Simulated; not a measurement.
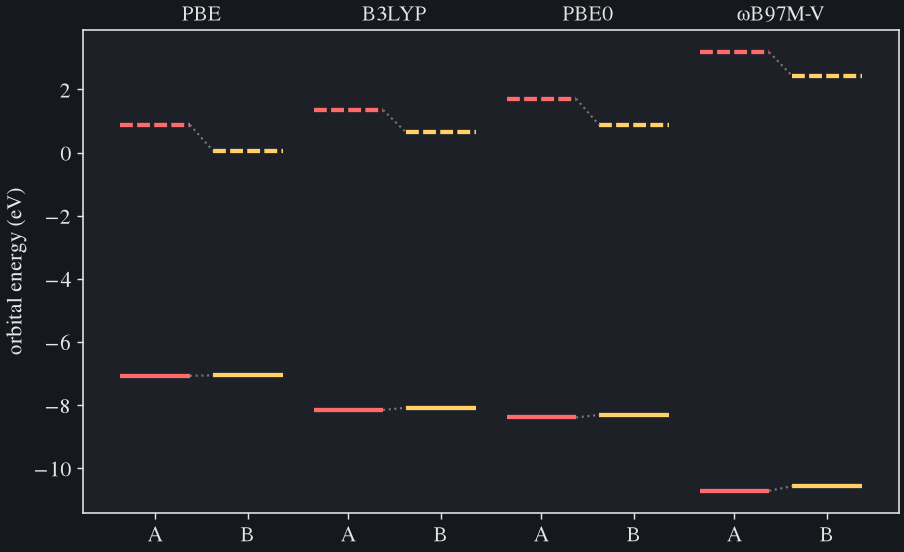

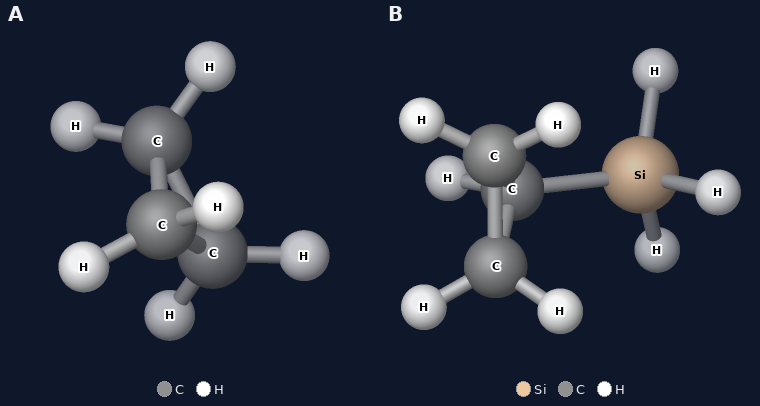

One change: A, C₃H₆ (SMILES C1CC1), becomes B, C₃H₈Si (SMILES [SiH3]C1CC1). H on C is replaced by SiH₃. HOMO (solid) and LUMO (dashed) computed in def2-TZVPP at PBE0-D4/def2-TZVP geometries, both minima by their frequencies, gas phase. Empty levels above zero depend strongly on the basis.

**What does the change do to HOMO and LUMO?**

PBE: the HOMO hardly moves, the LUMO falls by 0.83 eV, and the separation goes from 7.95 to 7.11 eV. B3LYP: the HOMO rises by 0.07 eV, the LUMO falls by 0.71 eV, and the separation goes from 9.50 to 8.72 eV. PBE0: the HOMO rises by 0.08 eV, the LUMO falls by 0.83 eV, and the separation goes from 10.10 to 9.18 eV. ωB97M-V: the HOMO rises by 0.15 eV, the LUMO falls by 0.76 eV, and the separation goes from 13.90 to 12.99 eV.

**Do the functionals agree on the effect?**

They agree on the direction for both levels; the HOMO shift lies between 0.01 and 0.15 eV and the LUMO shift between −0.83 and −0.71 eV, while the separations themselves differ by up to 5.9 eV between functionals.
